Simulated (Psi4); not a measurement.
# CH6BeSi (BeMe(SiH3)) at B3LYP/6-31G(d) (spherical functions)

What is the vertical ionisation energy of CH6BeSi (BeMe(SiH3)) at B3LYP/6-31G* (spherical functions)? 

Program for the calculation: Psi4 1.11.

### 1 The system as given

CH6BeSi has 9 atoms, charge 0, and is taken as a singlet. SMILES: `[CH3][Be][SiH3]`. The shape comes from GFN2-xTB, which is rough for such elements, and wasn't checked as a minimum.

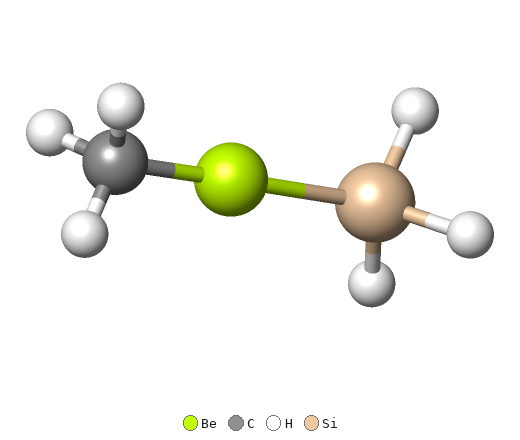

The structure, seen from a chosen angle (beryllium green, carbon grey, hydrogen white, silicon light orange).

### 2 A single-point energy at B3LYP/6-31G(d) (spherical functions)

Contents of job.json:

```json
{
 "schema_name": "qcschema_input",
 "schema_version": 1,
 "molecule": {
  "schema_name": "qcschema_molecule",
  "schema_version": 2,
  "symbols": ["Be", "C", "H", "H", "H", "Si", "H", "H", "H"],
  "geometry": [0.02466093, 0.02685301, 0.51495037, -0.00374166, -0.02819471, 3.78357185, -1.86206053, -0.40033848, 4.60093509, 0.6058462, 1.72462075, 4.68321377, 1.21269395, -1.47500683, 4.61272698, 0.01277455, 0.0407047, -3.6045203, 2.39337593, 0.70823156, -4.8845074, -1.77518982, 1.77239303, -4.85268441, -0.60835953, -2.36924413, -4.85368596],
  "molecular_charge": 0,
  "molecular_multiplicity": 1,
  "fix_symmetry": "c1"
 },
 "driver": "energy",
 "model": {
  "method": "b3lyp",
  "basis": "6-31G*"
 },
 "keywords": {
  "puream": true,
  "e_convergence": 1e-09,
  "d_convergence": 1e-08,
  "scf_type": "pk",
  "dft_radial_points": 99,
  "dft_spherical_points": 590,
  "scf_properties": ["LOWDIN_CHARGES", "QUADRUPOLE", "DIPOLE"]
 }
}
```

Started as:

```console
$ psi4 --qcschema job.json -n 1 --memory 1600MB
```

stdout (excerpt; [...] marks lines left out):

```text
[...]
  Running in c1 symmetry.
[...]
  Nuclear repulsion =   70.279422721679850
[...]
  Multiplicity = 1
[...]
  Nalpha       = 15
  Nbeta        = 15
[...]
    Number of basis functions: 58
[...]
   @RKS iter   1:  -345.67080631475244   -4.66427e-01   1.19728e-02 ADIIS/DIIS
[...]
   @RKS iter  10:  -345.94328271435376   -9.09495e-13   1.07735e-09 DIIS
[...]
    Orbital Energies [Eh]
    ---------------------
    Doubly Occupied:
       1A    -66.078624     2A    -10.142898     3A     -5.247355
       4A     -4.034318     5A     -3.605195     6A     -3.605190
       7A     -3.603522     8A     -0.673957     9A     -0.524037
      10A     -0.383716    11A     -0.383533    12A     -0.329957
      13A     -0.329787    14A     -0.323221    15A     -0.279095
[...]
  @RKS Final Energy:  -345.94328271435376
   => Energetics <=
    Nuclear Repulsion Energy =             70.2794227216798504
    One-Electron Energy =                -615.1857669072635417
    Two-Electron Energy =                 224.3744550202106325
    DFT Exchange-Correlation Energy =     -25.4113935489805591
    Empirical Dispersion Energy =           0.0000000000000000
    VV10 Nonlocal Energy =                  0.0000000000000000
    Total Energy =                       -345.9432827143536997
[...]
 Multipole Moments:
 ------------------------------------------------------------------------------------
     Multipole            Electronic (a.u.)      Nuclear  (a.u.)        Total (a.u.)
 ------------------------------------------------------------------------------------
 L = 1.  Multiply by 2.5417464519 to convert [e a0] to [Debye]
 Dipole X            :          0.0591364           -0.0516323            0.0075041
 Dipole Y            :          0.0816061           -0.0778624            0.0037437
 Dipole Z            :         -1.0562190            1.6759831            0.6197641
 Magnitude           :                                                    0.6198208
 L = 2.  Multiply by 1.3450342976 to convert [e a0^2] to [Debye ang]
 Quadrupole XX       :        -35.3276808           14.5578513          -20.7698295
 Quadrupole XY       :          0.0020988           -0.0011029            0.0009959
[...]
```

The result, in JSON:

```text
{
 "driver": "energy",
 "model": {
  "method": "b3lyp",
  "basis": "6-31G*"
 },
 "success": true,
 "return_result": -345.94328271435376,
 "properties": {
  "calcinfo_nbasis": 58,
  "calcinfo_nmo": 58,
  "calcinfo_nalpha": 15,
  "calcinfo_nbeta": 15,
  "calcinfo_natom": 9,
  "nuclear_repulsion_energy": 70.27942272167985,
  "return_energy": -345.94328271435376,
  "scf_one_electron_energy": -615.1857669072635,
  "scf_two_electron_energy": 224.37445502021063,
  "scf_xc_energy": -25.41139354898056,
  "scf_dipole_moment": [0.007504072885355179, 0.003743674705756539, 0.619764109292253],
  "scf_total_energy": -345.94328271435376,
  "scf_iterations": 10
 }
}
```

Run time: 7.8 s. Hardware: 1 thread of Intel Xeon 6975P-C (Granite Rapids), shared host; peak memory 0.95 GiB.

### 3 The doublet cation: energy and forces at UB3LYP/6-31G(d) (spherical functions)

Contents of ch6besi.xyz:

```xyz
9
CH6BeSi
Be     0.013050     0.014210     0.272500
C     -0.001980    -0.014920     2.002180
H     -0.985360    -0.211850     2.434710
H      0.320600     0.912630     2.478250
H      0.641730    -0.780540     2.440950
Si     0.006760     0.021540    -1.907430
H      1.266520     0.374780    -2.584770
H     -0.939390     0.937910    -2.567930
H     -0.321930    -1.253750    -2.568460
```

Contents of run.py:

```python
import psi4

psi4.set_memory('1600 MB')
psi4.set_num_threads(1)
psi4.core.set_output_file('ch6besi.out', False)

with open('ch6besi.xyz') as f:
    atoms = ''.join(f.readlines()[2:])
molecule = psi4.geometry('1 2\n' + atoms + 'symmetry c1\nno_reorient\nno_com')

psi4.set_options({
    'reference': 'uks',
    'puream': True,
    'e_convergence': 1e-09,
    'd_convergence': 1e-08,
    'scf_type': 'pk',
    'dft_radial_points': 99,
    'dft_spherical_points': 590,
    'maxiter': 200,
})

E = psi4.gradient('b3lyp/6-31G*', molecule=molecule)
print('gradient / Eh bohr^-1')
print(E.np.round(6))
```

Started as:

```console
$ python run.py
```

ch6besi.out (excerpt; [...] marks lines left out):

```text
[...]
  Running in c1 symmetry.
[...]
  Nuclear repulsion =   70.279422674281435
[...]
  Multiplicity = 2
[...]
  Nalpha       = 15
  Nbeta        = 14
[...]
    Number of basis functions: 58
[...]
   @UKS iter   1:  -345.30781266130253   -1.03433e-01   1.15918e-02 ADIIS/DIIS
[...]
   @UKS iter  14:  -345.57676080608877   -1.76215e-12   3.39843e-09 DIIS
[...]
   @S^2 Observed:                7.559307375E-01
[...]
  @UKS Final Energy:  -345.57676080608877
   => Energetics <=
    Nuclear Repulsion Energy =             70.2794226742814345
    One-Electron Energy =                -608.0187653341910163
    Two-Electron Energy =                 217.3138615526375474
    DFT Exchange-Correlation Energy =     -25.1512796988167828
    Empirical Dispersion Energy =           0.0000000000000000
    VV10 Nonlocal Energy =                  0.0000000000000000
    Total Energy =                       -345.5767608060887710
[...]
 Multipole Moments:
 ------------------------------------------------------------------------------------
     Multipole            Electronic (a.u.)      Nuclear  (a.u.)        Total (a.u.)
 ------------------------------------------------------------------------------------
 L = 1.  Multiply by 2.5417464519 to convert [e a0] to [Debye]
 Dipole X            :         -0.2049517            0.2213436            0.0163919
 Dipole Y            :         -0.4493007            0.4687655            0.0194648
 Dipole Z            :         26.3417513          -26.3960536           -0.0543023
 Magnitude           :                                                    0.0599692
[...]
  -Total Gradient:
     Atom            X                  Y                   Z
    ------   -----------------  -----------------  -----------------
       1       -0.000021959668     0.000113698878    -0.026800696204
       2        0.000555743261     0.001391722056    -0.031825675905
       3        0.011626950175     0.001872358185     0.012355594575
       4       -0.004213623834    -0.011992276533     0.011909706240
       5       -0.007978944588     0.008730534692     0.012350851554
       6        0.000291875195    -0.000050190644     0.066066182547
       7       -0.014715021699    -0.004193747971    -0.014583211067
       8        0.010747437014    -0.010627360248    -0.014747343452
       9        0.003707920076     0.014754927592    -0.014726313652
[...]
```

Standard output:

```text
gradient / Eh bohr^-1
[[-2.2000e-05  1.1400e-04 -2.6801e-02]
 [ 5.5600e-04  1.3920e-03 -3.1826e-02]
 [ 1.1627e-02  1.8720e-03  1.2356e-02]
 [-4.2140e-03 -1.1992e-02  1.1910e-02]
 [-7.9790e-03  8.7310e-03  1.2351e-02]
 [ 2.9200e-04 -5.0000e-05  6.6066e-02]
 [-1.4715e-02 -4.1940e-03 -1.4583e-02]
 [ 1.0747e-02 -1.0627e-02 -1.4747e-02]
 [ 3.7080e-03  1.4755e-02 -1.4726e-02]]
```

It took 19 s on 1 thread of Intel Xeon 6975P-C (Granite Rapids), shared host; peak memory 0.95 GiB.

### 4 Results

At B3LYP/6-31G* (spherical functions):

| quantity | value |
| --- | --- |
| singlet CH6BeSi: total energy | -345.94328 Eh |
| singlet CH6BeSi: dipole moment | 1.58 D |
| singlet CH6BeSi: HOMO energy | -7.59 eV |
| singlet CH6BeSi: LUMO energy | -1.04 eV |
| singlet CH6BeSi: HOMO–LUMO gap | 6.55 eV |
| doublet cation: total energy | -345.57676 Eh |
| doublet cation: HOMO energy (highest over α and β) | -14.65 eV |
| doublet cation: LUMO energy (lowest over α and β) | -12.34 eV |
| doublet cation: ⟨S²⟩ | 0.756 |
| doublet cation: largest force on an atom | 3.397 eV/Å |
| vertical ionisation energy (to the doublet cation) | 9.974 eV |

In words: The vertical ionisation energy comes to 9.97 eV (230 kcal/mol). −ε(HOMO) before ionisation, 7.59 eV, is 2.38 eV below this ionisation energy.
